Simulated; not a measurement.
# Zn-Ag-Ag-Zn stack of (111) layers: phonon-mediated transition temperature, part 2 of 2

Wanted: λ, ω_log and Tc of Zn-Ag-Ag-Zn stack of (111) layers. The cell shown first is a relaxed one, from steps not shown here.

DFT PBEsol, scalar-relativistic, plane waves, PAW; PAW set soft_1.

So far, coupling constant λ: step 2 (electron–phonon run: q 3×3×1, k 9×9×1, scattering 18×18×1) 0.514. Also log mean phonon energy ħω_log (meV): step 2 7.38.

### Step 3. Resistivity: scattering mesh 24×24×1

The next rung changes the scattering mesh, which samples the Fermi surface.

Contents of input.yaml:

```yaml
crystal:
  lattice:
    - [2.7291658354, -2.7242e-06, 0.0]
    - [-1.3645805585, 2.3635283067, 0.0]
    - [0.0, 0.0, 37.9681770654]
  atoms:
    - { symbol: Zn, position: [0.0, 0.0, 0.1430079887] }
    - { symbol: Ag, position: [0.3333333333, 0.6666666667, 0.2054453083] }
    - { symbol: Ag, position: [0.6666666667, 0.3333333333, 0.2708506689] }
    - { symbol: Zn, position: [0.0, 0.0, 0.3332879885] }
  periodic: [true, true, false]
kpoints:
  mp_grid: { grid: [9, 9, 1] }
hamiltonian:
  xc: pbesol
  pseudopotentials: { kind: paw, paw: { folder: soft_1 }, xc_functional: pbe }
scf:
  occupations: { method: methfessel_paxton, width: 0.2 }
output:
  eigenvalues: true
phonons:
  method: dfpt
  qmesh: [3, 3, 1]
  temperatures: { t_max: 1000, t_step: 50 }
  qpath:
    path:
      - [0.0, 0.0, 0.0]
      - [0.5, 0.0, 0.0]
      - [0.33333333, 0.33333333, 0.0]
      - [0.0, 0.0, 0.0]
    npoints: 10
  electrical_resistivity:
    mesh: [24, 24, 1]
    temperatures: [20.0, 50.0, 77.0, 100.0, 150.0, 200.0, 300.0, 400.0, 600.0, 800.0]
  superconductivity: { mesh: [24, 24, 1] }
```

Command:

```
$ dft run input.yaml --threads 4 --pin off --max-ram 12288MiB --backend cpu --events-out ev --progress --plain --runs-dir out
```

Numbers of over 12 decimals in the logs are rounded to 6 here.

Output:

```text
[...]
Crystal: 4 atoms, lattice volume = 244.912 Å³
Basis set: ecut = 420 eV, 4825 PW (Γ), exchange–correlation on 40×40×512 points (8 copies of the dense FFT grid, shifted against one another)
Bands: 38, of which v1, the nominal top of the filled ones, is band 31 counted from 1 (30 counted from 0)
Symmetry: 12 space group operations
k-points: 12 of 81 (irreducible under 6 space group operations, time reversal used)
[...]
SCF iter   1: F=—  HF=-21606.530282 eV  |F-HF|=—  |Δ(HF+E_count)|=         —  Δρ=3.66e-2  dr2=3.30e0  ethr=3.10e-3  ⟨swp⟩=17.2  Hψ=3758  notcnv=0
[...]
SCF iter  16: F=-21605.591995 eV  HF=-21605.591995 eV  |F-HF|=1.75e-10  |Δ(HF+E_count)|=  2.29e-10  S|Δr|=    0.00e0  Δρ=1.61e-8  dr2=1.39e-12  ethr=1.00e-12  ⟨swp⟩=8.8  Hψ=3049  notcnv=0
SCF 1 converged in 16 iterations: F = -21605.591995 eV  dr2 = 1.39e-12
[...]
NSCF: frozen V_eff on 12 k-points
[...]
k-points: 12 of 81
SCF iter   1: F=—  HF=-21606.530282 eV  |F-HF|=—  |Δ(HF+E_count)|=         —  Δρ=3.66e-2  dr2=3.30e0  ethr=3.10e-3  ⟨swp⟩=17.2  Hψ=3758  notcnv=0
[...]
SCF iter  16: F=-21605.591995 eV  HF=-21605.591995 eV  |F-HF|=1.75e-10  |Δ(HF+E_count)|=  4.00e-11  S|Δr|=    0.00e0  Δρ=1.60e-8  dr2=1.30e-12  ethr=1.00e-12  ⟨swp⟩=2.9  Hψ=1359  notcnv=0
SCF 2 converged in 16 iterations: F = -21605.591995 eV  dr2 = 1.30e-12
[...]
SCF converged after 16 iterations
[...]
Free energy (F): -21605.591995 eV
[...]
Internal energy: -21605.590582 eV  (E = F + TS)
E sigma→0 (E₀):  -21605.591642 eV
Entropy (-TS):   -0.001413 eV (-0.353 meV/atom)
Fermi energy:    -4.761518 eV
[...]
--- Band table (eV; the first three rows and the last of 12) ---
  k-point 0: bands = [... 27 lower, -8.2336, -8.2336, -7.8801, -7.8801, -7.1232, -5.7477, -1.3847 (-1.3848°), -0.5001 (-0.5050°), ... 3 higher]
  k-point 1: bands = [... 27 lower, -8.4610, -8.3072, -7.9949, -7.8926, -6.7110, -5.0161, -1.1445 (-1.1446°), -0.1559 (-0.1610°), ... 3 higher]
  k-point 2: bands = [... 27 lower, -8.6519, -8.3984, -7.9360, -7.6811, -5.7291, -3.4574, -0.3970 (-0.3970°), 0.8655 (0.8598°), ... 3 higher]
  k-point 11: bands = [... 27 lower, -8.1945, -2.5220, -2.5220, -2.3985, -2.3166, -2.3166, -2.0516, 0.5495, ... 3 higher]
  ° read free of the cell's end (the report's vacuum.weakly_bound_levels)
[...]
ASR residual: 1.562e-5 → 0.000e0 eV/Å²; symmetrization residual: 3.726e-7 eV/Å²
[...]
ASR residual per site (eV/Å²): 1.56e-5 1.03e-5 1.07e-5 1.56e-5
[...]
--- Phonons (arbitrary-q DFPT): 3 irreducible q on the 3×3×1 mesh ---
[...]
interpolated dispersion: 31 rows × 12 modes
[...]
--- Electrical resistivity: potentials and phonons of a 3×3×1 supercell ---
[...]
at the Fermi level of each mesh (of a tensor half of its trace):
[...]
24×24×1                     0.6146              4.6258    0.5079    0.4010           7.845
        12×12×1                     0.6829              4.7380    0.5741    0.4706           7.946
          6×6×1                     0.4999              3.9052    0.3821    0.3081           8.515
  resistivity on the deck's mesh, µΩ·cm:
[...]
20.00     2.2504e-1              no     2.2504e-1     2.2504e-1      0.0000e0       3.0100e-1         3.4647e-1
     50.00      2.2084e0              no      2.2084e0      2.2084e0      0.0000e0        2.4023e0          2.8115e0
     77.00      4.4750e0              no      4.4750e0      4.4750e0      0.0000e0        4.6794e0          5.5984e0
    100.00      6.3849e0              no      6.3849e0      6.3849e0      0.0000e0        6.6061e0          7.9392e0
    150.00      1.0432e1              no      1.0432e1      1.0432e1      0.0000e0        1.0744e1          1.2889e1
    200.00      1.4440e1              no      1.4440e1      1.4440e1      0.0000e0        1.4866e1          1.7777e1
    300.00      2.2429e1              no      2.2429e1      2.2429e1      0.0000e0        2.3095e1          2.7504e1
    400.00      3.0388e1              no      3.0388e1      3.0388e1      0.0000e0        3.1348e1          3.7185e1
    600.00      4.6349e1              no      4.6349e1      4.6349e1      0.0000e0        4.8068e1          5.6595e1
    800.00      6.2109e1              no      6.2109e1      6.2109e1      0.0000e0        6.4738e1          7.5806e1
  sheet resistance at 20 K: 0.5927 Ω
[...]
sheet resistance at 50 K: 5.817 Ω
[...]
sheet resistance at 77 K: 11.79 Ω
[...]
sheet resistance at 100 K: 16.82 Ω
[...]
sheet resistance at 150 K: 27.47 Ω
[...]
sheet resistance at 200 K: 38.03 Ω
[...]
sheet resistance at 300 K: 59.07 Ω
[...]
sheet resistance at 400 K: 80.04 Ω
[...]
sheet resistance at 600 K: 122.1 Ω
[...]
sheet resistance at 800 K: 163.6 Ω
[...]
vibrations of 9 cells: unjudged by the run; compare a larger repeat
[...]
--- Superconductivity: potentials and phonons of a 3×3×1 supercell ---
           mesh         λ    ħω_log (meV)  μ* declared at (meV)
        24×24×1    0.5079           7.845               10.689
        12×12×1    0.5741           7.946               10.734
          6×6×1    0.3821           8.515               10.785
  λ by the species' shares of the modes' patterns: Zn 0.3008, Ag 0.2072
[...]
0.08      1.545         1.587         1.397         1.394         1.500         1.499          1.499
      0.10      1.177         1.206         1.019         1.019         1.112         1.113          1.113
      0.12      0.861         0.880         0.714         0.717         0.796         0.798          0.798
      0.13      0.723         0.738         0.588         0.591         0.663         0.667          0.666
      0.14      0.598         0.611         0.477         0.481         0.546         0.551          0.549
      0.16      0.390         0.397         0.300         0.306         0.357         0.362          0.361
      0.20      0.126         0.128    none_found    none_found         0.126         0.131          0.130
  none_found: no transition down to 0.1 K
[...]
vibrations of 9 cells: unjudged by the run; compare a larger repeat
[...]
```

Run time: 9.7 min. Hardware: 4 threads of Arm Neoverse V1, shared host; peak memory 3 GiB; 37 min of CPU time.

Numbers from this step:

| Quantity | Value |
| --- | --- |
| sheet resistance 300K | 59.07 Ω/square, mean in the plane |
| resistivity at 300 K | 22.43 μΩ cm, mean of the axes, of the whole cell with its vacuum |
| coupling constant λ | 0.5079 |
| density of states at the Fermi level | 0.6146 states/eV a spin and cell |
| log mean phonon energy ħω_log | 7.845 meV |
| transport coupling constant λ_tr | 0.401, 0.401, 0 (xx, yy, zz) |
| Drude plasma energy | 4.626, 4.626, 0 eV (xx, yy, zz), of the whole cell with its vacuum |
| second-moment phonon energy ħω₂ | 10.69 meV |

An empty cell: under 1 mK by a formula, or no transition down to the floor of the Eliashberg search. Transition temperatures:

```tsv
μ*	McMillan Tc (K)	Allen–Dynes Tc (K)	isotropic Fermi-surface Tc (K)	isotropic full bandwidth Tc (K)	anisotropic Fermi-surface Tc (K)	anisotropic full bandwidth Tc (K)	anisotropic narrow window Tc (K)
0.08	1.54	1.59	1.4	1.39	1.5	1.5	1.5
0.1	1.18	1.21	1.02	1.02	1.11	1.11	1.11
0.12	0.861	0.88	0.714	0.717	0.796	0.798	0.798
0.13	0.723	0.738	0.588	0.591	0.663	0.667	0.666
0.14	0.598	0.611	0.477	0.481	0.546	0.551	0.549
0.16	0.39	0.397	0.3	0.306	0.357	0.362	0.361
0.2	0.126	0.128	-	-	0.126	0.131	0.13
```

Between step 2 and this run (scattering mesh 24×24×1) the value for the coupling constant λ moves from 0.514 to 0.508.

### Step 4. Resistivity: q 3×3×1, k 12×12×1, scattering 24×24×1

The next rung changes the k mesh of the density and its response.

input.yaml, as its differences from that of step 3:

```diff
@@ -12,3 +12,3 @@
 kpoints:
-  mp_grid: { grid: [9, 9, 1] }
+  mp_grid: { grid: [12, 12, 1] }
 hamiltonian:
```

The mesh is denser.

Output:

```text
[...]
Crystal: 4 atoms, lattice volume = 244.912 Å³
Basis set: ecut = 420 eV, 4825 PW (Γ), exchange–correlation on 40×40×512 points (8 copies of the dense FFT grid, shifted against one another)
Bands: 38, of which v1, the nominal top of the filled ones, is band 31 counted from 1 (30 counted from 0)
Symmetry: 12 space group operations
k-points: 19 of 144 (irreducible under 6 space group operations, time reversal used)
[...]
SCF iter   1: F=—  HF=-21606.590031 eV  |F-HF|=—  |Δ(HF+E_count)|=         —  Δρ=3.67e-2  dr2=3.26e0  ethr=3.10e-3  ⟨swp⟩=17.8  Hψ=6066  notcnv=0
[...]
SCF iter  14: F=-21605.656052 eV  HF=-21605.656052 eV  |F-HF|=3.86e-10  |Δ(HF+E_count)|=  4.15e-10  S|Δr|=    0.00e0  Δρ=1.82e-8  dr2=1.10e-12  ethr=1.00e-12  ⟨swp⟩=22.5  Hψ=6247  notcnv=0
SCF 1 converged in 14 iterations: F = -21605.656052 eV  dr2 = 1.10e-12
[...]
k-points: 19 of 144
SCF iter   1: F=—  HF=-21606.590031 eV  |F-HF|=—  |Δ(HF+E_count)|=         —  Δρ=3.67e-2  dr2=3.26e0  ethr=3.10e-3  ⟨swp⟩=17.8  Hψ=6066  notcnv=0
[...]
SCF iter  14: F=-21605.656052 eV  HF=-21605.656052 eV  |F-HF|=3.53e-10  |Δ(HF+E_count)|=  4.40e-10  S|Δr|=    0.00e0  Δρ=1.83e-8  dr2=1.10e-12  ethr=1.00e-12  ⟨swp⟩=3.8  Hψ=2106  notcnv=0
SCF 2 converged in 14 iterations: F = -21605.656052 eV  dr2 = 1.10e-12
[...]
SCF converged after 14 iterations
[...]
Free energy (F): -21605.656052 eV
[...]
Internal energy: -21605.649060 eV  (E = F + TS)
E sigma→0 (E₀):  -21605.654304 eV
Entropy (-TS):   -0.006992 eV (-1.748 meV/atom)
Fermi energy:    -4.558656 eV
[...]
--- Band table (eV; the first three rows and the last of 19) ---
  k-point 0: bands = [... 27 lower, -8.4109, -8.4109, -8.0560, -8.0560, -7.2400, -5.8685, -1.4791 (-1.4791°), -0.5352 (-0.5393°), ... 3 higher]
  k-point 1: bands = [... 27 lower, -8.5517, -8.4544, -8.1402, -8.0625, -7.0001, -5.4349, -1.3459 (-1.3460°), -0.3415 (-0.3458°), ... 3 higher]
  k-point 2: bands = [... 27 lower, -8.7909, -8.5546, -8.0873, -8.0834, -6.4045, -4.4280, -0.9371 (-0.9371°), 0.2363 (0.2317°), ... 3 higher]
  k-point 18: bands = [... 27 lower, -8.3639, -2.6631, -2.6631, -2.5441, -2.4636, -2.4636, -2.1887, 0.4025, ... 3 higher]
  ° read free of the cell's end (the report's vacuum.weakly_bound_levels)
[...]
ASR residual: 1.628e-5 → 0.000e0 eV/Å²; symmetrization residual: 3.050e-7 eV/Å²
[...]
ASR residual per site (eV/Å²): 1.63e-5 1.48e-5 1.49e-5 1.61e-5
[...]
--- Phonons (arbitrary-q DFPT): 3 irreducible q on the 3×3×1 mesh ---
[...]
interpolated dispersion: 31 rows × 12 modes
[...]
--- Electrical resistivity: potentials and phonons of a 3×3×1 supercell ---
[...]
at the Fermi level of each mesh (of a tensor half of its trace):
[...]
24×24×1                     0.6121              4.6142    0.5594    0.4383           8.592
        12×12×1                     0.6818              4.7243    0.6363    0.5120           8.632
          6×6×1                    32.2790              3.9192   40.1984   28.3387           8.395
  resistivity on the deck's mesh, µΩ·cm:
[...]
20.00     2.2660e-1              no     2.2660e-1     2.2660e-1      0.0000e0       3.0149e-1         3.1589e-1
     50.00      2.4527e0              no      2.4527e0      2.4527e0      0.0000e0        2.6615e0          3.1474e0
     77.00      4.9582e0              no      4.9582e0      4.9582e0      0.0000e0        5.1759e0          6.2855e0
    100.00      7.0518e0              no      7.0518e0      7.0518e0      0.0000e0        7.2867e0          8.8900e0
    150.00      1.1472e1              no      1.1472e1      1.1472e1      0.0000e0        1.1801e1          1.4373e1
    200.00      1.5849e1              no      1.5849e1      1.5849e1      0.0000e0        1.6300e1          1.9789e1
    300.00      2.4603e1              no      2.4603e1      2.4603e1      0.0000e0        2.5301e1          3.0605e1
    400.00      3.3352e1              no      3.3352e1      3.3352e1      0.0000e0        3.4312e1          4.1397e1
    600.00      5.0873e1              no      5.0873e1      5.0873e1      0.0000e0        5.2462e1          6.3014e1
    800.00      6.8167e1              no      6.8167e1      6.8167e1      0.0000e0        7.0536e1          8.4389e1
  sheet resistance at 20 K: 0.5968 Ω
[...]
sheet resistance at 50 K: 6.460 Ω
[...]
sheet resistance at 77 K: 13.06 Ω
[...]
sheet resistance at 100 K: 18.57 Ω
[...]
sheet resistance at 150 K: 30.22 Ω
[...]
sheet resistance at 200 K: 41.74 Ω
[...]
sheet resistance at 300 K: 64.80 Ω
[...]
sheet resistance at 400 K: 87.84 Ω
[...]
sheet resistance at 600 K: 134.0 Ω
[...]
sheet resistance at 800 K: 179.5 Ω
[...]
vibrations of 9 cells: unjudged by the run; compare a larger repeat
[...]
--- Superconductivity: potentials and phonons of a 3×3×1 supercell ---
           mesh         λ    ħω_log (meV)  μ* declared at (meV)
        24×24×1    0.5594           8.592               10.441
        12×12×1    0.6363           8.632               10.419
          6×6×1   40.1984           8.395               10.884
  λ by the species' shares of the modes' patterns: Zn 0.3480, Ag 0.2114
[...]
0.08      2.291         2.360         2.175         2.169         2.327         2.317          2.321
      0.10      1.825         1.874         1.680         1.678         1.825         1.819          1.821
      0.12      1.409         1.444         1.258         1.260         1.393         1.392          1.392
      0.13      1.221         1.250         1.074         1.078         1.204         1.205          1.203
      0.14      1.048         1.071         0.909         0.914         1.032         1.035          1.032
      0.16      0.744         0.759         0.628         0.637         0.737         0.744          0.740
      0.20      0.310         0.315         0.253         0.264         0.330         0.340          0.334
[...]
vibrations of 9 cells: unjudged by the run; compare a larger repeat
[...]
```

Wall time 15 min (4 threads); peak memory 3 GiB.

Numbers from this step:

| Property | Result |
| --- | --- |
| zero point energy | 0.08016 eV/cell |
| highest frequency, solved or plainly interpolated | 225.6 cm⁻¹ |
| sheet resistance 300K | 64.8 Ω/square, mean in the plane |
| resistivity at 300 K | 24.6 μΩ cm, mean of the axes, of the whole cell with its vacuum |
| coupling constant λ | 0.5594 |
| density of states at the Fermi level | 0.6121 states/eV a spin and cell |
| log mean phonon energy ħω_log | 8.592 meV |
| transport coupling constant λ_tr | 0.4383, 0.4383, 0 (xx, yy, zz) |
| Drude plasma energy | 4.614, 4.614, 0 eV (xx, yy, zz), of the whole cell with its vacuum |
| second-moment phonon energy ħω₂ | 10.44 meV |

Transition temperatures:

```tsv
μ*	McMillan Tc (K)	Allen–Dynes Tc (K)	isotropic Fermi-surface Tc (K)	isotropic full bandwidth Tc (K)	anisotropic Fermi-surface Tc (K)	anisotropic full bandwidth Tc (K)	anisotropic narrow window Tc (K)
0.08	2.29	2.36	2.17	2.17	2.33	2.32	2.32
0.1	1.82	1.87	1.68	1.68	1.82	1.82	1.82
0.12	1.41	1.44	1.26	1.26	1.39	1.39	1.39
0.13	1.22	1.25	1.07	1.08	1.2	1.21	1.2
0.14	1.05	1.07	0.909	0.914	1.03	1.04	1.03
0.16	0.744	0.759	0.628	0.637	0.737	0.744	0.74
0.2	0.31	0.315	0.253	0.264	0.33	0.34	0.334
```

The Eliashberg function α²F has structure finer than the step of the table below, so its rows give means over 2 meV, whole bins alone (the curve runs from 0.109 to 27.9 meV). Peaks (meV: height): α²F 5.8: 0.455, 9.1: 0.47, 9.7: 0.766, 11.3: 0.412, 16.5: 0.280; α²F tr 5.8: 0.485, 9.7: 0.605, 11.3: 0.351, 16.5: 0.267.

Table of Eliashberg function α²F by phonon energy; means over each step:

```tsv
phonon energy (meV)	α²F	α²F tr
2	0.0126	0.00222
4	0.0362	0.0140
6	0.130	0.132
8	0.175	0.108
10	0.451	0.351
12	0.145	0.122
14	0.0680	0.0739
16	0.181	0.185
18	0.0850	0.0792
20	0.0114	0.00902
22	0.00923	0.00733
24	0.00972	0.00804
26	0.0203	0.0179
```

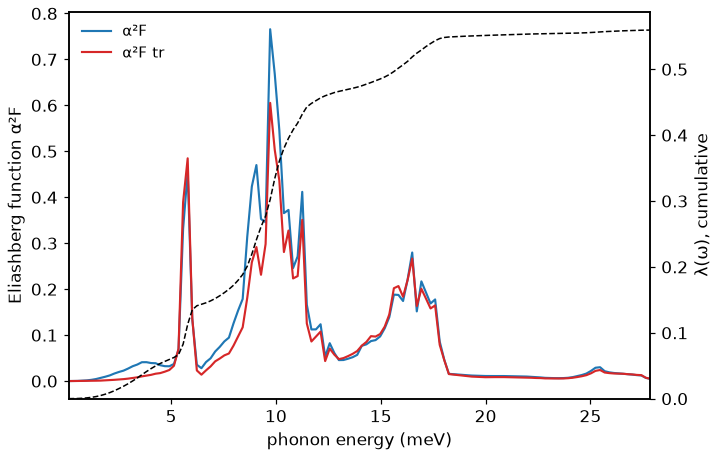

Eliashberg function α²F, plotted against phonon energy. The dashed line is the running λ.

The Eliashberg function α²F has structure finer than the step of the table below, so its rows give means over 2 meV, whole bins alone (the curve runs from 0.109 to 27.9 meV). Peaks (meV: height): α²F 5.8: 0.455, 9.1: 0.47, 9.7: 0.766, 11.3: 0.412, 16.5: 0.280; Zn 9.7: 0.702, 16.5: 0.188; Ag 5.8: 0.367, 9.1: 0.127, 11.3: 0.126, 16.5: 0.0917.

The Eliashberg function α²F by phonon energy; means over each step:

```tsv
phonon energy (meV)	α²F	Zn	Ag
2	0.0126	0.00445	0.00817
4	0.0362	0.0130	0.0232
6	0.130	0.0340	0.0959
8	0.175	0.120	0.0550
10	0.451	0.395	0.0562
12	0.145	0.0832	0.0614
14	0.0680	0.0409	0.0272
16	0.181	0.132	0.0495
18	0.0850	0.0591	0.0258
20	0.0114	1.3e-4	0.0112
22	0.00923	1.0e-4	0.00916
24	0.00972	1.0e-4	0.00964
26	0.0203	1.2e-4	0.0202
```

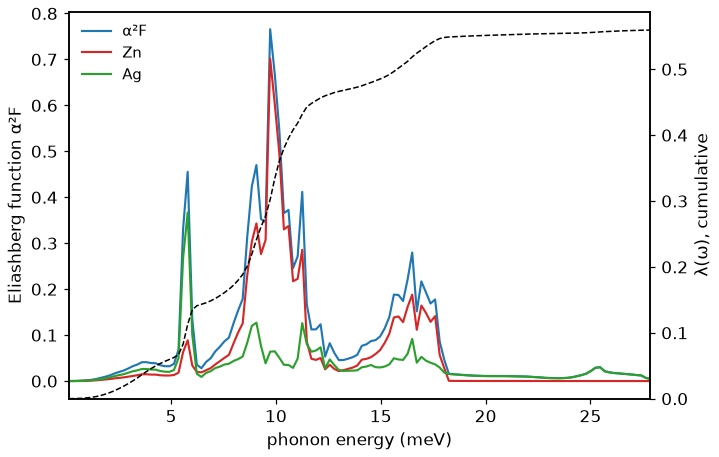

Eliashberg function α²F against phonon energy. The dashed line is the running λ.

Anisotropic full-bandwidth solution, weighted at the Fermi level. Gaps:

```tsv
mu*	T (K)	mean gap (meV)	5 % (meV)	95 % (meV)	mean Z
0.1	0.455	0.271	0.178	0.311	1.56
0.1	0.91	0.258	0.17	0.297	1.56
0.1	1.36	0.209	0.137	0.241	1.56
0.1	1.64	0.141	0.0924	0.163	1.57
0.13	0.301	0.177	0.109	0.205	1.56
0.13	0.603	0.168	0.103	0.196	1.56
0.13	0.904	0.136	0.0831	0.159	1.57
0.13	1.08	0.092	0.0561	0.108	1.57
0.16	0.186	0.108	0.0604	0.127	1.57
0.16	0.372	0.102	0.0574	0.121	1.57
0.16	0.558	0.0826	0.0461	0.0977	1.57
0.16	0.67	0.0558	0.0311	0.0662	1.57
```

The dTc/da2F by phonon energy:

```tsv
phonon energy (meV)	dTc/da2F (K/meV)
2	4.74
4	3.38
6	2.59
8	2.09
10	1.74
12	1.48
14	1.28
16	1.12
18	0.996
20	0.891
22	0.803
24	0.730
26	0.666
```

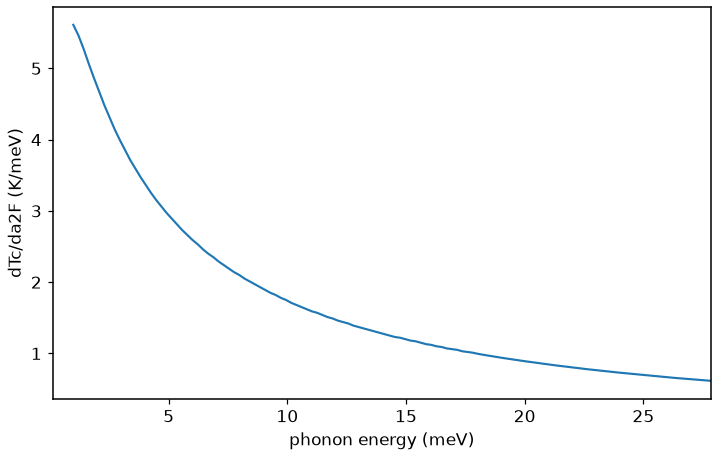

dTc/da2F, plotted against phonon energy.

Share of the Fermi-level states against lambda of a state:

```tsv
lambda of a state	share of the Fermi-level states
0.388	0.0739
0.406	0.0061
0.424	0.0352
0.442	0
0.460	0.048
0.478	3.0e-4
0.496	5.0e-4
0.514	3.0e-4
0.532	0.0925
0.550	0.0983
0.568	0.115
0.586	0.141
0.604	0.154
0.622	0.187
0.640	0.0075
0.658	0.0389
0.676	4.0e-4
0.694	0
0.713	4.0e-4
0.731	0
0.749	1.0e-4
0.767	2.0e-4
0.785	1.0e-4
0.803	0
```

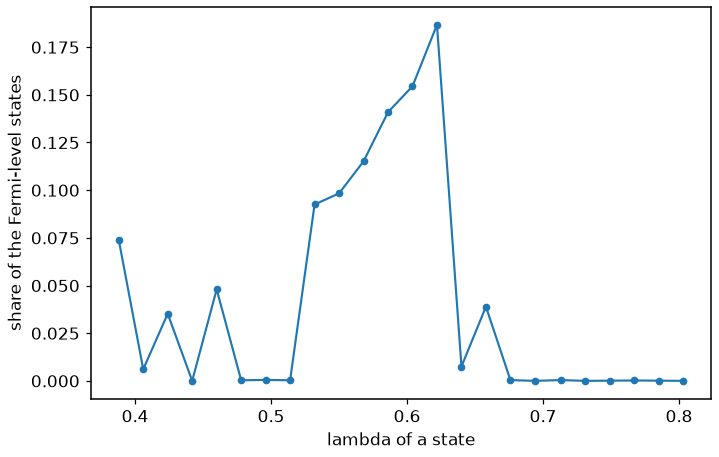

Share of the Fermi-level states, plotted against lambda of a state.

Against step 3 (now k-mesh 12×12×1), the coupling constant λ goes from 0.508 to 0.559 (+10 %), the free energy moves by -16.0 meV an atom and the sheet resistance 300K goes from 59.1 Ω/square, mean in the plane to 64.8 Ω/square, mean in the plane. The coupling constant λ is not yet settled against the k-mesh.

### Step 5. Results

- meshes: q 3×3×1, k 12×12×1, scattering 24×24×1
- coupling constant λ: 0.559
- log mean phonon energy ħω_log: 8.59 meV
- Allen–Dynes Tc at μ* = 0.1: 1.87 K
- Allen–Dynes Tc at μ* = 0.13: 1.25 K
- anisotropic Eliashberg Tc at μ* = 0.1: 1.82 K
- anisotropic Eliashberg Tc at μ* = 0.13: 1.21 K

What this shows: In the last run (PBEsol, q 3×3×1, k 12×12×1, scattering 24×24×1), with λ = 0.56 and ħω_log = 8.59 meV, Tc at μ* = 0.13 is 1.2 K by McMillan's formula, 1.2 K by Allen and Dynes's and 1.2 K by the anisotropic Eliashberg equations. Raising μ* from 0.10 to 0.16 lowers the Allen–Dynes value from 1.9 to 0.76 K. The mean gap at a quarter of Tc gives 2Δ/k_B Tc = 3.40, against 3.53 in weak-coupling theory. The gap spreads from 0.11 to 0.20 meV over nine tenths of the Fermi surface. By the run's own test λ is not converged in the fine mesh: it moves by 14 % between the two finest, and by up to 32 % in the other runs. The run's transport test calls it not converged in the mesh; ρ(300 K) moves by 10 % in the component that moves most. In 1 of the runs shown, the last among them, the self-energy step met imaginary modes and the program fell back to plain Fourier phonons, a sign of a lattice near an instability that the q mesh may not hold. Over the runs, λ takes the values 0.514, 0.508 and 0.559, in the order shown. The structure is a hand-built model. μ* is a typed number, phonons are harmonic, and spin fluctuations are left out; at μ* = 0.13 McMillan's formula turns 1 % in λ into about 4.1 % in Tc.

[Logs are printed without paths, hosts, clocks, repeated set-up lines and the standing remarks that a program may print on its own settings, such as how far it seeks lower states.]

[Hosts, paths, dates, database ids (printed as entryN), source tags and the programs' standing remarks are cut or masked in the printed files.]
